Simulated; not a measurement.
# V2O5: properties of a relaxed candidate

This session takes a relaxed cell of V2O5 and sets out to see how the gap depends on the functional.

Program: an electronic-structure code. Level of theory: DFT PBE, scalar-relativistic, plane waves, PAW, unless a step names another level. These are calculated values, not measurements.

1 further run of the same task is left out (it didn't finish).

## 1. Starting point

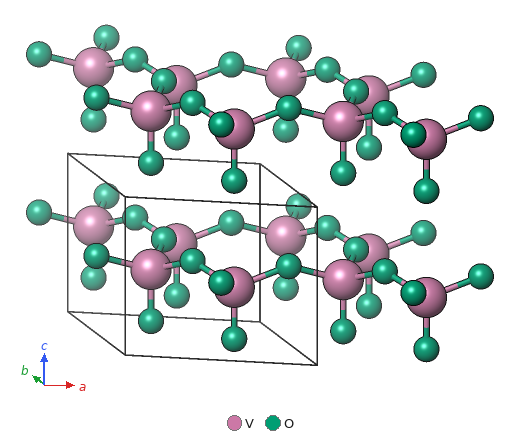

Start, viewed slightly off an axis; vanadium pink, oxygen teal. 2×2×2 cells are drawn. Atoms on the faces are drawn again on the opposite ones.

Structure file:

```cif
data_structure
_symmetry_space_group_name_H-M 'P6mm'
_symmetry_Int_Tables_number 183
_cell_length_a 5.8995
_cell_length_b 5.8995
_cell_length_c 4.8602
_cell_angle_alpha 90.000
_cell_angle_beta 90.000
_cell_angle_gamma 120.000
_cell_volume 146.49
loop_
_atom_site_label
_atom_site_type_symbol
_atom_site_symmetry_multiplicity
_atom_site_Wyckoff_symbol
_atom_site_fract_x
_atom_site_fract_y
_atom_site_fract_z
_atom_site_occupancy
V1 V 2 b 0.33333 0.66667 0.38068 1
O1 O 2 b 0.33333 0.66667 0.05413 1
O2 O 3 c 0.00000 0.50000 0.48980 1
```

It is the end of an earlier relaxation with the same method, from a generated guess; it needn't be the stable form of this composition. At a tolerance of 0.02 Å it has space group P6mm (No. 183); it has 20.93 Å³/atom, an uncorrected energy of -2.32 eV/atom over the elements and, on its mesh, gap 2.79 eV.

## 2. Level of theory: r2SCAN

Input file input.yaml:

```yaml
crystal:
  lattice:
    - [5.8995046092, 0.0, 0.0]
    - [-2.9497523046, 5.1091208613, 0.0]
    - [0.0, 0.0, 4.860224977]
  atoms:
    - { symbol: V, position: [0.3333333333, 0.6666666667, 0.3806826199] }
    - { symbol: V, position: [0.6666666667, 0.3333333333, 0.3806826199] }
    - { symbol: O, position: [0.3333333333, 0.6666666667, 0.0541274032] }
    - { symbol: O, position: [0.0, 0.5, 0.4897980747] }
    - { symbol: O, position: [0.5, 0.5, 0.4897980747] }
    - { symbol: O, position: [0.5, 0.0, 0.4897980747] }
    - { symbol: O, position: [0.6666666667, 0.3333333333, 0.0541274032] }
basis:
  ecutwfc: 500
kpoints:
  mp_grid: { grid: [6, 6, 6] }
  band_path:
    path:
      - [[0.0, 0.0, 0.0], [0.5, 0.0, 0.0], [0.33333333, 0.33333333, 0.0], [0.0, 0.0, 0.0], [0.0, 0.0, 0.5], [0.5, 0.0, 0.5], [0.33333333, 0.33333333, 0.5], [0.0, 0.0, 0.5]]
      - [[0.5, 0.0, 0.5], [0.5, 0.0, 0.0]]
      - [[0.33333333, 0.33333333, 0.5], [0.33333333, 0.33333333, 0.0]]
    npoints: 14
hamiltonian:
  xc: r2scan
scf:
  occupations: { method: gaussian, width: 0.02 }
  n_extra_bands: 17
output:
  forces: true
  stress: true
  eigenvalues: true
  populations: true
  dos: { projected: true, de: 0.02, nscf_kmesh: { grid: [9, 9, 9] } }
  bader: true
  write_density: true
  write_potential: true
  elf: true
  volumetric_format: npy
```

Run with:

```
$ dft run input.yaml --threads 1 --pin off --max-ram 2560MiB --backend cpu --events-out ev --progress --plain --runs-dir out
```

What it wrote:

```text
Warning: RAYON_NUM_THREADS=1 ignored (pool sized by the plan → 1); use --threads N
scf.n_extra_bands = 17 over 28 filled bands (N_el = 56.0): the run solves 45 bands
Engine: dft, aarch64-unknown-linux-gnu
Pseudopotentials: kind: paw
Pseudopotential: V, paw, valence charge 13, recommended cutoff 500 eV (meta_gga), V.paw
Pseudopotential: O, paw, valence charge 6, recommended cutoff 500 eV (meta_gga), O.paw
Functional definition: r2SCAN
  parameter k0 = 0.174
  parameter k1 = 0.065
  parameter a1 = 4.9479
  exchange = r2scan_x(k0 = k0, k1 = k1, a1 = a1)
  correlation = r2scan_c
Crystal: 7 atoms, lattice volume = 146.493 Å³
Basis set: ecut = 500 eV, 3725 PW (Γ), exchange–correlation on 180×180×144 points (64 copies of the dense FFT grid, shifted against one another)
Bands: 45, of which v1, the nominal top of the filled ones, is band 28 counted from 1 (27 counted from 0)
Symmetry: 12 space group operations
Space group: P6mm (ITA 183), of the structure as read, at distance tolerance 5.3e-5 Å
k-points: 28 of 216 (time reversal used)
Non-local potential: V, projectors of the file, l = 0: 3, l = 1: 2, l = 2: 3, l = 3: 1
Non-local potential: O, projectors of the file, l = 0: 2, l = 1: 2, l = 2: 1
PAW form: soft (Blöchl's): semilocal exchange-correlation on the pseudo side does not see the compensation charge
PAW frozen core: V, regenerated for the run's functional (the file was generated under x = pbe(κ = 0.804, μ = 0.2195149727645171), c = pbe(β = 0.06672455060314922))
PAW frozen core: O, regenerated for the run's functional (the file was generated under x = pbe(κ = 0.804, μ = 0.2195149727645171), c = pbe(β = 0.06672455060314922))
PAW one-centre angular grid: V, 590 points (default); XC on 160 Gauss nodes
PAW one-centre angular grid: O, 302 points (default); XC on 160 Gauss nodes
Initial density: superposition of atomic densities (neutral atoms: chi_scale 0, normalization atom), corrected by the library's trained network
Initial wavefunctions: pseudopotential atomic-orbital guess
Functional: x = r2scan, c = r2scan; τ floored in thin density (d = 2e-4 eV/Å³)
SCF iter   1: F=—  HF=-8681.126328 eV  |F-HF|=—  |Δ(HF+E_count)|=         —  Δρ=2.73e-2  dr2=1.35e0  dr2_τ=5.22e-1  ethr=1.77e-3  ⟨swp⟩=6.0  Hψ=4839  notcnv=0  defer=138
preconditioner: auto → Resta (q_TF=auto, 2.324 Å⁻¹)  ε∞=2.9  [insulator: Δε(μ)=3.540 eV  Ē_g=13.974 eV  σ=0.020 eV  W_gap=1.00  n_scr=26 (ndim 8)  ℏωp=19.4 eV  f_vac=0.380  D(μ)=0.00/eV (n_scr^D=0)  ε∞_Penn≈2.9  vacuum switching on, ρ_ref=1.4e-2 e/Å³]
SCF iter   2: F=—  HF=-8681.446332 eV  |F-HF|=—  |Δ(HF+E_count)|=   3.20e-1  Δρ=4.76e-2  dr2=3.57e0  dr2_τ=2.74e-1  ethr=1.77e-3  ⟨swp⟩=2.9  Hψ=2435  notcnv=0  defer=294  recentre
SCF iter   3: F=—  HF=-8681.061031 eV  |F-HF|=—  |Δ(HF+E_count)|=   3.85e-1  Δρ=5.16e-3  dr2=4.41e-2  dr2_τ=1.68e-3  ethr=1.77e-3  ⟨swp⟩=2.0  Hψ=1568  notcnv=0  defer=294
SCF iter   4: F=—  HF=-8681.063617 eV  |F-HF|=—  |Δ(HF+E_count)|=   2.59e-3  Δρ=3.30e-3  dr2=1.50e-2  dr2_τ=1.82e-3  ethr=7.88e-5  ⟨swp⟩=2.0  Hψ=1673  notcnv=0  defer=294
SCF iter   5: F=—  HF=-8681.063708 eV  |F-HF|=—  |Δ(HF+E_count)|=   9.03e-5  Δρ=2.02e-3  dr2=7.24e-3  dr2_τ=2.64e-4  ethr=2.67e-5  ⟨swp⟩=2.1  Hψ=1182  notcnv=0  defer=294
SCF iter   6: F=—  HF=-8681.063066 eV  |F-HF|=—  |Δ(HF+E_count)|=   6.42e-4  Δρ=7.02e-4  dr2=9.35e-4  dr2_τ=3.11e-5  ethr=1.29e-5  ⟨swp⟩=2.0  Hψ=1568  notcnv=0  defer=294
SCF iter   7: F=—  HF=-8681.062999 eV  |F-HF|=—  |Δ(HF+E_count)|=   6.70e-5  Δρ=2.31e-4  dr2=1.03e-4  dr2_τ=1.43e-6  ethr=1.67e-6  ⟨swp⟩=2.0  Hψ=1053  notcnv=0  defer=294
SCF iter   8: F=—  HF=-8681.062986 eV  |F-HF|=—  |Δ(HF+E_count)|=   1.26e-5  Δρ=4.91e-5  dr2=4.47e-6  dr2_τ=7.14e-8  ethr=1.83e-7  ⟨swp⟩=2.0  Hψ=1124  notcnv=0  defer=294
SCF iter   9: F=—  HF=-8681.062951 eV  |F-HF|=—  |Δ(HF+E_count)|=   3.52e-5  Δρ=1.00e-5  dr2=1.90e-7  dr2_τ=2.80e-9  ethr=7.98e-9  ⟨swp⟩=2.0  Hψ=1158  notcnv=0  defer=294
SCF iter  10: F=-8681.062951 eV  HF=-8681.062951 eV  |F-HF|=5.66e-9  |Δ(HF+E_count)|=  2.86e-10  Δρ=1.88e-6  dr2=6.44e-9  dr2_τ=1.96e-10  ethr=1.79e-10  ⟨swp⟩=14.0  Hψ=8013  notcnv=0
SCF 1 converged in 10 iterations: F = -8681.062951 eV  dr2 = 6.44e-9
NSCF: frozen V_eff on 129 k-points
NSCF: frozen V_eff on 60 k-points
WARN: The output density's exchange-correlation potential varies sharply where the density is thin. Do not read a vacuum level from v_tot or v_xc, or from such a field of the output density. On a cell that repeats whose density bears no net charge and no dipole along the vacuum's axis use v_es (v_loc + v_h of the components); under efield.dipole_correction with no amplitude use v_es + v_field, which holds any external_charges[].barrier, or the levels of the report's work_function block, which leave it out; under a non-zero efield.amplitude the vacuum is tilted and has no level; on a cell that repeats and bears such a dipole with no correction it is tilted too, and efield.dipole_correction with no amplitude gives each side of its ramp a level where efield: is served; in a cell that repeats whose density bears a net charge (total_charge, or a fill off its count) it is curved and has none; of a slab under crystal.periodic whose density bears no net charge use v_es, which has a level on each side, short of where the two are joined; of another it falls or rises all the way out and has none; of a slab beside external_charges read slab_vacuum_level instead, which it has where they leave it neutral. The grid or the basis barely resolves most such structure, and the values can differ between equally converged runs; as a rule a tighter scf.convergence.dr2_threshold does not remove it. Where the density itself ripples (under the LDA too) a higher basis.ecutwfc lessens it. The files hold the spikes' plane waves up to the density's cutoff. Files: v_tot_of_output_density and the like, and their columns of v_z.tsv (output.write_potential); v_xc_of_output_density and the like, and their columns of v_comp_z.tsv (output.write_potential_components). Measured: with its Gaussian average of σ = 0.25 Å subtracted twice, the exchange-correlation potential is over 0.1 eV at 708 of the grid points where the equally averaged density (valence and model cores) is under 1e-3 e/Å³, and 4.75 eV at the most among them, at an averaged density of 1.4e-4 e/Å³. The input density's (outcome.potential() and, of a run that writes arrays, v_tot and v_xc) is over 0.1 eV, so measured, at 708 points of its own thin density, 4.75 eV at the most. See output.write_potential in the manual, Limitations
SCF converged after 10 iterations
Free energy (F): -8681.062951 eV
Harris-Foulkes:  -8681.062951 eV  (|F-HF|=5.66e-9)
Internal energy: -8681.062951 eV  (E = F + TS)
E sigma→0 (E₀):  -8681.062951 eV
Fermi energy:    0.429721 eV
--- Per-component energies (eV) ---
  E_band       = -1016.326637
  E_kinetic    = 1542.681583
  E_local      = -7832.458258  (includes V_loc(G=0)·N_el)
  E_nonlocal   = 134.525304
  E_hartree    = 3276.286936
  E_xc         = -615.100541
  E_vxc        = -893.311737  (∫ρ·V_xc dr)
  E_paw        = -3034.645546  (= ΣΔE_a)
  E_vpaw       = -581.717640  (= ΣTr[D̂ρ^β])
  E_aug_tail   = 0.005250  (compensation charges beyond the density's cutoff)
  E_vtau       = 61.369616  (kinetic-family band-sum trace: ∫τ·v_τ [+ j·A + Jᵃ·Aᵃ] dr)
  E_ewald      = -2151.666413
  E_core_change = -0.691266  (= ΣΔE_core)
  E_smearing   = -0.000000  (= −TS)
  E_closure    = -0.000000  (closes the sum)
  Σ components = -8681.062951   (vs F -8681.062951, Δ=0.00e0)
--- Forces (eV/Å), atoms counted from 1 ---
  atom   1  V     -0.00000000     0.00000000    -0.43040282
  atom   2  V     -0.00000000    -0.00000000    -0.43040282
  atom   3  O      0.00000000    -0.00000000     0.67563150
  atom   4  O     -0.00000000     0.00000000    -0.16350114
  atom   5  O     -0.00000000     0.00000000    -0.16350114
  atom   6  O     -0.00000000     0.00000000    -0.16350114
  atom   7  O      0.00000000     0.00000000     0.67563150
  max |Σ_I F_I| component: 4.61e-5 eV/Å
--- Stress (GPa, compression-positive) ---
       -2.298061       0.000000      -0.000000
        0.000000      -2.298061      -0.000000
       -0.000000      -0.000000      -3.490631
  P = ⅓ Tr σ = -2.6956 GPa (-26.956 kbar)
--- Band table (eV; the first three rows and the last of 28) ---
  k-point 0: bands = ["-67.0379", "-67.0315", "-39.9505", "-39.9398", "-39.8204", "-39.8204", "-39.7321", "-39.7321", "-18.6095", "-18.0633", "-18.0633", "-17.3069", "-17.2786", "-4.9124", "-4.9124", "-4.5215", "-3.5347", "-3.5347", "-3.4311", "-3.3703", "-3.3703", "-2.6293", "-2.5275", "-1.9577", "-1.9577", "-1.7502", "-1.7502", "-1.3657", "2.5666", "2.5666", "3.4908", "3.4908", "3.5495", "3.5495", "4.2078", "5.6322", "5.8488", "5.8488", "6.2846", "11.4022", "11.4022", "11.4907", "12.5005", "12.6767", "12.6767"]
  k-point 1: bands = ["-67.0379", "-67.0314", "-39.9507", "-39.9400", "-39.8204", "-39.8204", "-39.7321", "-39.7321", "-18.5985", "-18.0631", "-18.0631", "-17.3100", "-17.2690", "-4.9179", "-4.9179", "-4.5081", "-3.7273", "-3.6093", "-3.6093", "-3.3817", "-3.3817", "-2.7851", "-2.2598", "-1.9336", "-1.9336", "-1.6466", "-1.6466", "-1.3652", "2.5708", "2.5708", "3.4958", "3.4958", "3.5315", "3.5315", "4.4900", "5.6608", "5.8432", "5.8432", "6.5281", "10.6206", "11.4306", "11.4306", "12.1966", "12.8060", "12.8060"]
  k-point 2: bands = ["-67.0379", "-67.0314", "-39.9511", "-39.9404", "-39.8204", "-39.8204", "-39.7321", "-39.7321", "-18.5764", "-18.0626", "-18.0626", "-17.3164", "-17.2496", "-4.9291", "-4.9291", "-4.4749", "-4.1136", "-3.7394", "-3.7394", "-3.4031", "-3.4031", "-3.0803", "-1.9340", "-1.8868", "-1.8868", "-1.4576", "-1.4576", "-1.3642", "2.5801", "2.5801", "3.4943", "3.4943", "3.5057", "3.5057", "5.0537", "5.7906", "5.8322", "5.8322", "7.1034", "9.2682", "11.4971", "11.4971", "12.6288", "13.1715", "13.1715"]
  k-point 27: bands = ["-67.0347", "-67.0347", "-39.9464", "-39.9464", "-39.8246", "-39.7760", "-39.7760", "-39.7277", "-18.3185", "-18.3185", "-18.0637", "-17.2776", "-17.2776", "-4.8294", "-4.7888", "-4.7888", "-4.1783", "-4.0045", "-4.0045", "-3.2198", "-2.9662", "-2.9662", "-2.2559", "-2.2559", "-1.9533", "-1.3406", "-1.3406", "-1.1311", "2.0955", "3.1930", "3.1930", "3.3886", "4.2087", "4.3458", "4.3458", "5.5453", "6.0246", "6.0246", "8.6188", "9.2749", "10.2520", "10.2520", "10.9527", "10.9527", "14.1840"]
--- Löwdin populations: 7 sites ---
  site symbol       q [e]
     0      V     11.5101
     1      V     11.5101
     2      O      6.4110
     3      O      6.6502
     4      O      6.6502
     5      O      6.6502
     6      O      6.4110
  spilling = 0.003701 (of n_electrons = 56.000000)
--- Bader charges: 7 sites ---
  site symbol  charge [e]  shift [e]
     0      V      2.2756     0.0107
     1      V      2.2756     0.0107
     2      O     -0.7323     0.0054
     3      O     -1.0289     0.0035
     4      O     -1.0289     0.0035
     5      O     -1.0289     0.0035
     6      O     -0.7323     0.0054
  estimated error of the sums over rays = 4.3e-4 e
```

It took 3.1 min on 1 thread of Arm Neoverse V2, shared host; peak memory 0.97 GiB.

Site by site:

| atom | Löwdin electrons | Bader charge (e) | Bader volume (Å³) |
| --- | --- | --- | --- |
| V1 | 11.51 | +2.28 | 8.0 |
| V2 | 11.51 | +2.28 | 8.0 |
| O3 | 6.41 | -0.73 | 19.9 |
| O4 | 6.65 | -1.03 | 18.5 |
| O5 | 6.65 | -1.03 | 18.5 |
| O6 | 6.65 | -1.03 | 18.5 |
| O7 | 6.41 | -0.73 | 19.9 |

The Löwdin counts miss 0.21 of the 56 electrons, which the atomic orbitals do not span, so they are no charges.

bands.tsv at the labelled points (eV, zero at the valence-band top; the bands nearest the gap):

| point | band 25 | band 26 | band 27 | band 28 | band 29 | band 30 | band 31 | band 32 |
| --- | --- | --- | --- | --- | --- | --- | --- | --- |
| Γ | -0.83 | -0.62 | -0.62 | -0.24 | 3.69 | 3.69 | 4.62 | 4.62 |
| M | -0.76 | -0.70 | -0.60 | -0.28 | 3.23 | 3.81 | 4.47 | 4.68 |
| K | -0.84 | -0.69 | -0.69 | -0.30 | 3.11 | 4.22 | 4.22 | 4.49 |
| Γ | -0.83 | -0.62 | -0.62 | -0.24 | 3.69 | 3.69 | 4.62 | 4.62 |
| A | -0.69 | -0.24 | -0.24 | -0.24 | 3.71 | 3.71 | 4.60 | 4.60 |
| L | -0.60 | -0.30 | -0.15 | 0.00 | 3.34 | 3.89 | 4.51 | 4.75 |
| H | -0.83 | -0.21 | -0.21 | 0.00 | 3.22 | 4.32 | 4.32 | 4.52 |
| A | -0.69 | -0.24 | -0.24 | -0.24 | 3.71 | 3.71 | 4.60 | 4.60 |
| L | -0.60 | -0.30 | -0.15 | 0.00 | 3.34 | 3.89 | 4.51 | 4.75 |
| M | -0.76 | -0.70 | -0.60 | -0.28 | 3.23 | 3.81 | 4.47 | 4.68 |
| H | -0.83 | -0.21 | -0.21 | 0.00 | 3.22 | 4.32 | 4.32 | 4.52 |
| K | -0.84 | -0.69 | -0.69 | -0.30 | 3.11 | 4.22 | 4.22 | 4.49 |

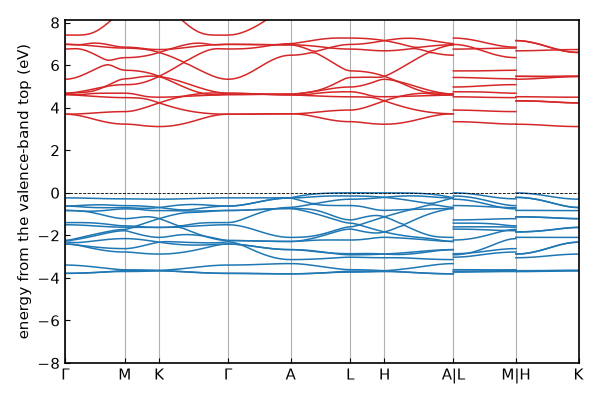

Bands along the path; filled bands blue, empty bands red. Deeper bands lie below the window drawn.

Counts of states by energy window (eV from the valence-band top), total and by projection:

| from | to | total | V 3d | O 2p |
| --- | --- | --- | --- | --- |
| -3 | -2 | 7.69 | 2.10 | 5.42 |
| -2 | -1 | 6.61 | 1.17 | 5.20 |
| -1 | 0 | 9.15 | 0.60 | 8.37 |
| 0 | 1 | 0.04 | 0.00 | 0.04 |
| 1 | 2 | 0.00 | 0.00 | 0.00 |
| 2 | 3 | 0.00 | 0.00 | 0.00 |
| 3 | 4 | 3.64 | 2.77 | 0.76 |
| 4 | 5 | 6.13 | 4.13 | 1.67 |
| 5 | 6 | 3.39 | 2.18 | 0.99 |
| 6 | 7 | 5.30 | 3.08 | 1.86 |
| 7 | 8 | 1.88 | 0.85 | 0.54 |
| 8 | 9 | 1.19 | 0.06 | 0.06 |

Below -3 eV lie 33 or so more states.

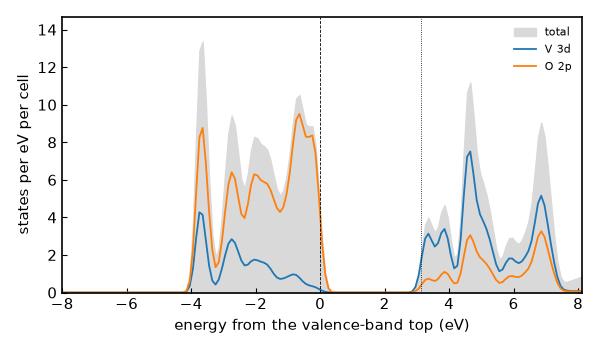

Total and projected density of states, smoothed over about 0.40 eV. The dotted line marks the lowest empty level found on the path.

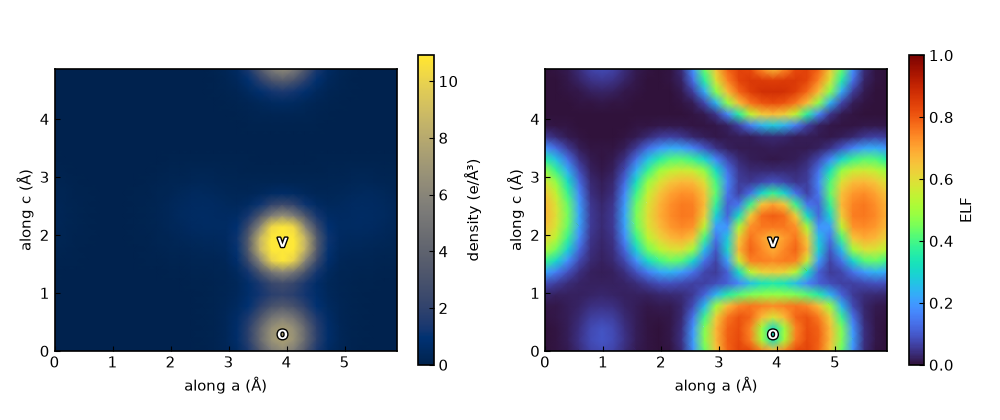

Density (left) and ELF (right) in a lattice plane of the grid's cell (edges 5.90 and 4.86 Å, at 0.333 of the third edge), which holds V and O. Only atoms in the plane are labelled; the density scale stops at 10.92 e/Å³. Both are smooth fields of the valence electrons: close to the nuclei they are not physical.

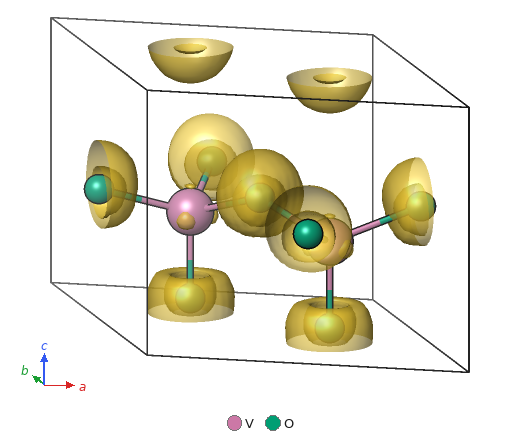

Surface of ELF = 0.79, drawn in one cell.

Outside the cores ELF peaks at 0.88 beside O, off the lines to its neighbours, 0.7 Å from O; 0.85 in the shell around O, 0.6 Å from O.

## 3. Band edges anywhere in the zone (r2SCAN)

Input file input.yaml:

```yaml
crystal:
  lattice:
    - [5.8995046092, 0.0, 0.0]
    - [-2.9497523046, 5.1091208613, 0.0]
    - [0.0, 0.0, 4.860224977]
  atoms:
    - { symbol: V, position: [0.3333333333, 0.6666666667, 0.3806826199] }
    - { symbol: V, position: [0.6666666667, 0.3333333333, 0.3806826199] }
    - { symbol: O, position: [0.3333333333, 0.6666666667, 0.0541274032] }
    - { symbol: O, position: [0.0, 0.5, 0.4897980747] }
    - { symbol: O, position: [0.5, 0.5, 0.4897980747] }
    - { symbol: O, position: [0.5, 0.0, 0.4897980747] }
    - { symbol: O, position: [0.6666666667, 0.3333333333, 0.0541274032] }
basis:
  ecutwfc: 500
kpoints:
  mp_grid: { grid: [6, 6, 6] }
  band_path: { path: [VBM, CBM], npoints: 2 }
hamiltonian:
  xc: r2scan
scf:
  occupations: { method: gaussian, width: 0.02 }
output:
  forces: false
  stress: false
  eigenvalues: true
checkpoint:
  read: start.run
  write: ck
  compress: false
  write_wavefunctions: false
  write_every: 100000
```

Run with:

```
$ dft run input.yaml --threads 1 --pin off --max-ram 2560MiB --backend cpu --events-out ev --progress --plain --runs-dir out
```

What it wrote (excerpt; [...] marks lines left out):

```text
[...]
SCF converged after 2 iterations
Free energy (F): -8681.062951 eV
[...]
E sigma→0 (E₀):  -8681.062951 eV
Fermi energy:    0.429698 eV
[...]
--- Band table (eV; the first three rows and the last of 28) ---
[...]
```

Wall time 47 s (1 thread of Arm Neoverse V2, shared host); peak memory 0.6 GiB.

start.run is the saved state of the run that this one goes on from.

(Continued in part 2 of 3.)
